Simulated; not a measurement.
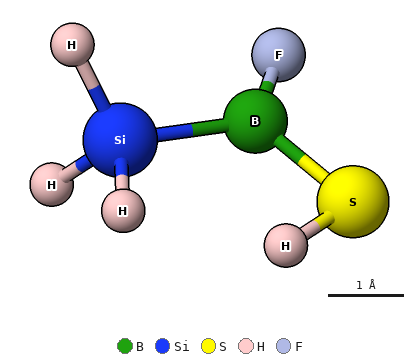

The structure as given in the input (ball-and-stick view, seen at a tilt). Bond lengths as drawn: B–F 1.34 Å, B–S 1.81 Å, B–Si 1.97 Å, H–S 1.36 Å and H–Si 1.51 Å.

# Geometry relaxation of BSiH₄SF

BSiH₄SF, computed with RKS PBE-D4/def2-SVP.

It belongs to a series of runs on one base structure; here: end point A relaxed.

## Input
```yaml
crystal:
  periodic: [false, false, false]
  atoms:
    - { symbol: B, position_ang: [-0.70766, 0.748857, 0.378763] }
    - { symbol: Si, position_ang: [0.578054, -0.747135, 0.30612] }
    - { symbol: S, position_ang: [-1.105807, 1.590066, -1.170821] }
    - { symbol: H, position_ang: [-0.227323, 0.775044, -1.817079] }
    - { symbol: F, position_ang: [-1.336646, 1.147956, 1.491161] }
    - { symbol: H, position_ang: [-0.111193, -2.066557, 0.537563] }
    - { symbol: H, position_ang: [1.226079, -0.808066, -1.054611] }
    - { symbol: H, position_ang: [1.684396, -0.640165, 1.329005] }
basis:
  gaussian: { orbitals: def2-SVP }
hamiltonian:
  xc: pbe
  dispersion: d4
relax:
  f_tol: 0.03
  max_steps: 50
```

Hardware: 2 threads of Arm Neoverse V1, 24 GiB of memory available, shared host.

Command:
```bash
dft run input.yaml --threads 2 --pin off --max-ram 3072MiB --backend cpu --events-out ev --progress --plain --runs-dir out
```

## The program's output
```
The last accepted step is kept in [file] (removed where the run ends without a failure and the disk answers)
Engine: dft, aarch64-unknown-linux-gnu
Functional definition: PBE
  parameter kappa = 0.804
  parameter beta = 0.06672455060314922
  exchange = pbe_x(kappa = kappa, mu = beta*pi^2/3)
  correlation = pbe_c(beta = beta)
935 factors; their error is unknown
mean field evaluation 1: about -22150.1076 eV, gradient 2.8e1 eV
mean field evaluation 2: about -22147.4949 eV, gradient 4.8e1 eV
mean field evaluation 4: about -22152.0279 eV, gradient 2.5e0 eV
mean field evaluation 8: about -22152.0430 eV, gradient 5.4e-2 eV
mean field evaluation 16: about -22151.9775 eV, gradient 4.4e-5 eV
mean field -22151.97748446 eV, -814.0701574042 hartree, gradient 4.4e-5 eV, S^2 0.000000; 0 other end points of the search recorded, 0 dependent functions left out
the calculation of the forces begins
reference -22151.97751534 eV, -814.0701585391 hartree; 24, 24 occupied and 60, 60 virtual orbitals, 935 factors
relax step   1: F+E_penalty+E_count = -22152.14819665 eV  Δ(F+E_penalty+E_count) = +0.000e0 eV  max|allowed force component| = 7.406e-1 eV/Å  Δτ_max = 0.0000 Å  (25 SCF iters, accepted)
these checks for a lower state are left out or cut short: starts, cluster_reference, orbital_swaps, neighbouring_geometries, increment
935 factors; their error is unknown
mean field -22152.04628566 eV, -814.0726858018 hartree, gradient 1.9e-5 eV, S^2 0.000000; 0 other end points of the search recorded, 0 dependent functions left out
the calculation of the forces begins
reference -22152.04631722 eV, -814.0726869617 hartree; 24, 24 occupied and 60, 60 virtual orbitals, 935 factors
relax step   2: F+E_penalty+E_count = -22152.21414343 eV  Δ(F+E_penalty+E_count) = -6.595e-2 eV  max|allowed force component| = 2.905e-1 eV/Å  Δτ_max = 0.1948 Å  (28 SCF iters, accepted)
these checks for a lower state are left out or cut short: starts, cluster_reference, orbital_swaps, neighbouring_geometries, increment
935 factors; their error is unknown
mean field -22152.04976383 eV, -814.0728136220 hartree, gradient 2.5e-5 eV, S^2 0.000000; 0 other end points of the search recorded, 0 dependent functions left out
the calculation of the forces begins
reference -22152.04979550 eV, -814.0728147860 hartree; 24, 24 occupied and 60, 60 virtual orbitals, 935 factors
relax step   3: F+E_penalty+E_count = -22152.21623714 eV  Δ(F+E_penalty+E_count) = -2.094e-3 eV  max|allowed force component| = 3.107e-1 eV/Å  Δτ_max = 0.0780 Å  (27 SCF iters, accepted)
these checks for a lower state are left out or cut short: starts, cluster_reference, orbital_swaps, neighbouring_geometries, increment
935 factors; their error is unknown
mean field evaluation 32: about -22152.1264 eV, gradient 3.8e-2 eV
mean field -22152.05976484 eV, -814.0731811525 hartree, gradient 1.4e-5 eV, S^2 0.000000; 0 other end points of the search recorded, 0 dependent functions left out
the calculation of the forces begins
reference -22152.05979650 eV, -814.0731823160 hartree; 24, 24 occupied and 60, 60 virtual orbitals, 935 factors
relax step   4: F+E_penalty+E_count = -22152.22631568 eV  Δ(F+E_penalty+E_count) = -1.008e-2 eV  max|allowed force component| = 1.159e-1 eV/Å  Δτ_max = 0.0346 Å  (27 SCF iters, accepted)
these checks for a lower state are left out or cut short: starts, cluster_reference, orbital_swaps, neighbouring_geometries, increment
935 factors; their error is unknown
mean field -22152.06203022 eV, -814.0732644036 hartree, gradient 1.4e-5 eV, S^2 0.000000; 0 other end points of the search recorded, 0 dependent functions left out
the calculation of the forces begins
reference -22152.06206190 eV, -814.0732655680 hartree; 24, 24 occupied and 60, 60 virtual orbitals, 935 factors
relax step   5: F+E_penalty+E_count = -22152.22825544 eV  Δ(F+E_penalty+E_count) = -1.940e-3 eV  max|allowed force component| = 4.493e-2 eV/Å  Δτ_max = 0.0415 Å  (28 SCF iters, accepted)
these checks for a lower state are left out or cut short: starts, cluster_reference, orbital_swaps, neighbouring_geometries, increment
935 factors; their error is unknown
mean field -22152.06268249 eV, -814.0732883743 hartree, gradient 9.4e-6 eV, S^2 0.000000; 0 other end points of the search recorded, 0 dependent functions left out
the calculation of the forces begins
reference -22152.06271415 eV, -814.0732895375 hartree; 24, 24 occupied and 60, 60 virtual orbitals, 935 factors
relax step   6: F+E_penalty+E_count = -22152.22889845 eV  Δ(F+E_penalty+E_count) = -6.430e-4 eV  max|allowed force component| = 2.912e-2 eV/Å  Δτ_max = 0.0262 Å  (28 SCF iters, accepted)
935 factors; their error is unknown
mean field evaluation 64: about -22152.0627 eV, gradient 1.3e-2 eV
```

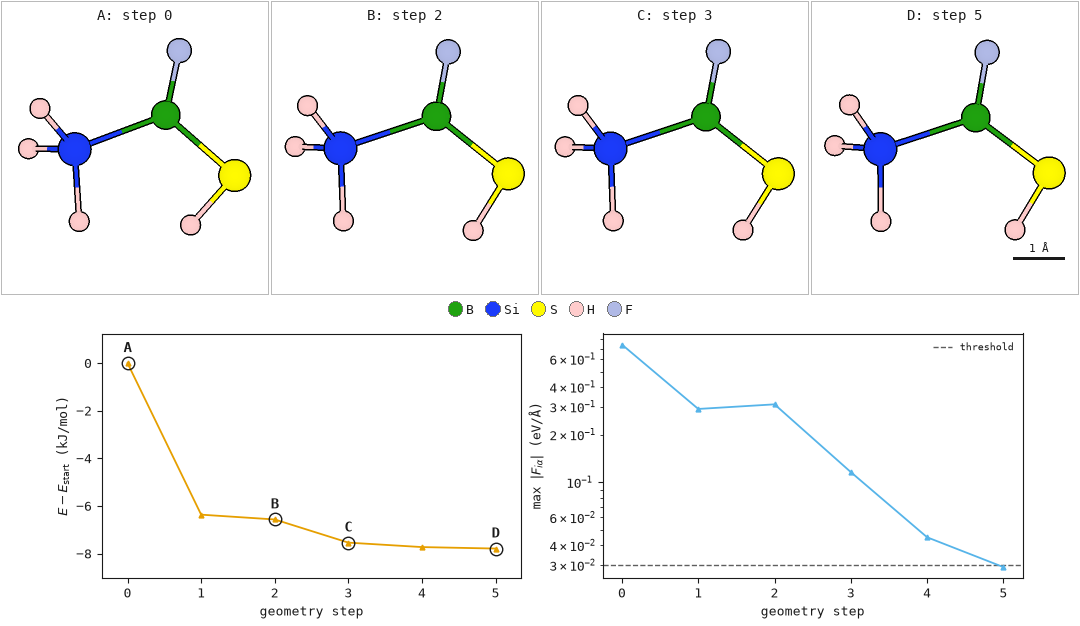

Frames of the relaxation (ball-and-stick view, seen at a tilt) above the curves, on which the letters mark them (the first geometry is step 0 here and step 1 in the log).

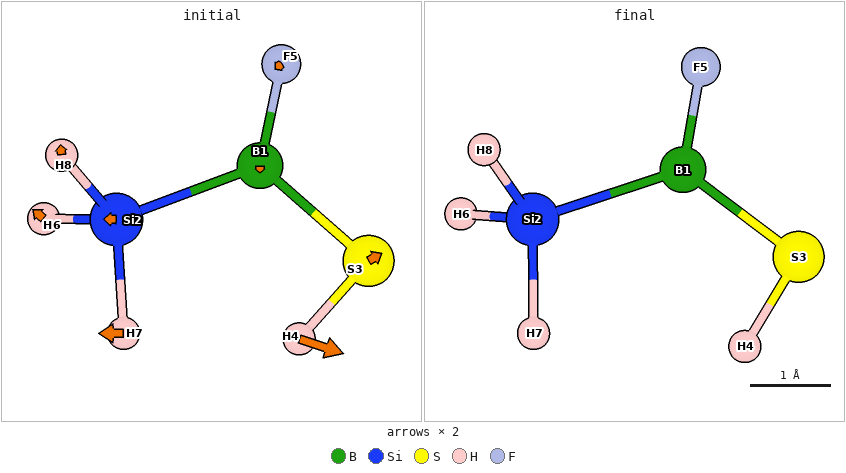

Before (left) and after (right) the relaxation, at one scale (ball-and-stick view, seen at a tilt). The orange arrows give the displacements, magnified 2 times. Over 5 geometry steps the energy falls by 7.79 kJ/mol. The largest force component goes from 0.74 to 0.029 eV/Å. H4 moves most after the best rigid fit: 0.30 Å. By element the largest moves are H 0.30 Å, S 0.10 Å, Si 0.09 Å, F 0.06 Å, B 0.05 Å. Among the contacts that change: B1–Si2 1.974 → 2.037 Å, B1–S3 1.808 → 1.812 Å. Among the angles that change: Si2–B1–S3 117.7° → 124.1°, B1–S3–H4 89.2° → 95.3°, Si2–B1–F5 124.2° → 120.0°. (Atoms are counted from 1 in the order of the input.)

```
mean field -22152.06268249 eV, -814.0732883743 hartree, gradient 9.2e-6 eV, S^2 0.000000; 1 other end points of the search recorded, 0 dependent functions left out
the calculation of the forces begins
reference -22152.06271415 eV, -814.0732895375 hartree; 24, 24 occupied and 60, 60 virtual orbitals, 935 factors
Total energy: -22152.22893011 eV, -814.0793978613 hartree
Atom 0 at    -0.699787     0.735443     0.329890 Å, force    -0.019562     0.010960     0.022912 eV/Å
Atom 1 at     0.620669    -0.815698     0.334317 Å, force     0.022511    -0.025946    -0.008435 eV/Å
Atom 2 at    -1.163699     1.671572    -1.151108 Å, force     0.014244    -0.003289    -0.018538 eV/Å
Atom 3 at    -0.344151     0.985599    -1.994972 Å, force    -0.010250     0.007413     0.002829 eV/Å
Atom 4 at    -1.298900     1.109874     1.470518 Å, force     0.004247    -0.010295    -0.007729 eV/Å
Atom 5 at    -0.094198    -2.114841     0.617665 Å, force     0.011624     0.026266    -0.005284 eV/Å
Atom 6 at     1.306943    -0.942212    -1.004244 Å, force    -0.015144    -0.000907     0.029120 eV/Å
Atom 7 at     1.673023    -0.629736     1.398036 Å, force    -0.007669    -0.004202    -0.014876 eV/Å
Dipole moment:     0.104727    -0.055998    -0.225909 e Å
```

## Trajectory as extended XYZ (Å, eV, eV/Å), 6 frames, from step=1 to step=6
```
8
Properties=species:S:1:pos:R:3:forces:R:3 step=1 energy=-22152.14820
B    -0.7077    0.7489    0.3788   -0.5701   0.5827   0.0340
Si    0.5781   -0.7471    0.3061    0.7002  -0.7406   0.2596
S    -1.1058    1.5901   -1.1708    0.0054   0.0094  -0.0491
H    -0.2273    0.7750   -1.8171   -0.0672   0.1765  -0.2857
F    -1.3366    1.1480    1.4912    0.0171   0.0029   0.0750
H    -0.1112   -2.0666    0.5376   -0.0275  -0.0410   0.0033
H     1.2261   -0.8081   -1.0546   -0.0190   0.0078  -0.0250
H     1.6844   -0.6402    1.3290   -0.0389   0.0023  -0.0122
8
Properties=species:S:1:pos:R:3:forces:R:3 step=2 energy=-22152.21414
B    -0.7218    0.7328    0.3539   -0.0170   0.2905   0.0311
Si    0.6020   -0.7886    0.3460    0.2017  -0.2843  -0.0614
S    -1.1413    1.6293   -1.1693    0.1125  -0.1469  -0.0485
H    -0.2857    0.9002   -1.9545   -0.1781   0.1419   0.1027
F    -1.3072    1.1472    1.4864   -0.0779  -0.0127  -0.0499
H    -0.0892   -2.1091    0.5778   -0.0096   0.0010   0.0162
H     1.2465   -0.8492   -1.0172    0.0308  -0.0374   0.0117
H     1.6965   -0.6627    1.3771   -0.0624   0.0479  -0.0019
8
Properties=species:S:1:pos:R:3:forces:R:3 step=3 energy=-22152.21624
B    -0.6771    0.7694    0.3536   -0.3107  -0.1988  -0.0324
Si    0.6221   -0.8064    0.3482    0.0707   0.0738  -0.0474
S    -1.1647    1.6473   -1.1634    0.1875  -0.1017  -0.0159
H    -0.3290    0.9496   -1.9965   -0.1145   0.1262   0.1637
F    -1.3328    1.1189    1.4742    0.1773   0.0587  -0.1132
H    -0.0936   -2.1121    0.5971   -0.0301   0.0610   0.0146
H     1.2781   -0.9011   -1.0081    0.0216  -0.0161   0.0340
H     1.6969   -0.6656    1.3951   -0.0018  -0.0030  -0.0033
8
Properties=species:S:1:pos:R:3:forces:R:3 step=4 energy=-22152.22632
B    -0.7012    0.7457    0.3464   -0.0803   0.0331   0.0082
Si    0.6185   -0.8088    0.3437    0.0280   0.0059  -0.0367
S    -1.1630    1.6491   -1.1618    0.1159  -0.1012  -0.0087
H    -0.3260    0.9509   -1.9884   -0.1025   0.0810   0.1018
F    -1.3114    1.1352    1.4780    0.0620  -0.0303  -0.0968
H    -0.0929   -2.1152    0.5945   -0.0062   0.0186   0.0081
H     1.2870   -0.8993   -1.0064    0.0035  -0.0182   0.0213
H     1.6889   -0.6576    1.3940   -0.0204   0.0112   0.0029
8
Properties=species:S:1:pos:R:3:forces:R:3 step=5 energy=-22152.22826
B    -0.6979    0.7401    0.3358    0.0012  -0.0221   0.0112
Si    0.6246   -0.8129    0.3391   -0.0111   0.0221  -0.0095
S    -1.1538    1.6715   -1.1517   -0.0449   0.0239   0.0148
H    -0.3608    0.9674   -2.0039    0.0346  -0.0101   0.0107
F    -1.3051    1.1155    1.4723    0.0309  -0.0014  -0.0345
H    -0.0976   -2.1093    0.6042    0.0015  -0.0105   0.0063
H     1.3113   -0.9268   -0.9982   -0.0015  -0.0073  -0.0018
H     1.6791   -0.6454    1.4025   -0.0106   0.0055   0.0028
8
Properties=species:S:1:pos:R:3:forces:R:3 step=6 energy=-22152.22890
B    -0.6998    0.7354    0.3299   -0.0196   0.0110   0.0229
Si    0.6207   -0.8157    0.3343    0.0225  -0.0259  -0.0084
S    -1.1637    1.6716   -1.1511    0.0142  -0.0033  -0.0185
H    -0.3442    0.9856   -1.9950   -0.0103   0.0074   0.0028
F    -1.2989    1.1099    1.4705    0.0042  -0.0103  -0.0077
H    -0.0942   -2.1148    0.6177    0.0116   0.0263  -0.0053
H     1.3069   -0.9422   -1.0042   -0.0151  -0.0009   0.0291
H     1.6730   -0.6297    1.3980   -0.0077  -0.0042  -0.0149
```

## Results in brief

| quantity | value |
| --- | --- |
| outcome | converged |
| total energy | −22152.2289 eV |
| mean-field energy | −22152.0627 eV |
| largest force (length of the vector) at the end | 0.035 eV/Å |
| wall time | 9.9 s (CPU time 19 s) |
| peak memory | 0.14 GiB |
